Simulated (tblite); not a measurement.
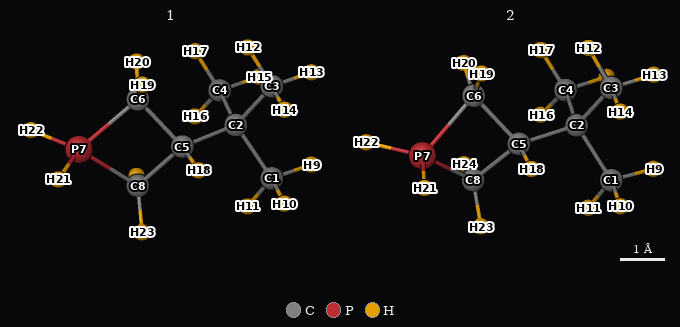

Two geometries of C$_{7}$H$_{16}$P (charge +1), drawn at one scale. One is the start of a relaxation, the other its converged end. Style: ball-and-stick. Shown at a tilt.

Computed with tblite, GFN2-xTB geometry optimisation, gas phase. 

**Which one is relaxed?**

Structure 1 is the relaxed one. H21 moves most after the best rigid fit: 0.71 Å. By element the largest moves are H 0.71 Å, P 0.28 Å, C 0.23 Å. Some distances before and after: P7–H22 1.413 → 1.379 Å, P7–H21 1.403 → 1.376 Å, C3–H13 1.111 → 1.086 Å, C1–H9 1.100 → 1.086 Å. Bond angles that change, for instance: H21–P7–H22 115.8° → 107.0°, C5–C8–P7 84.4° → 89.2°, C6–P7–H22 115.1° → 119.7°. Over 73 geometry steps the energy falls by 29.1 kJ/mol.
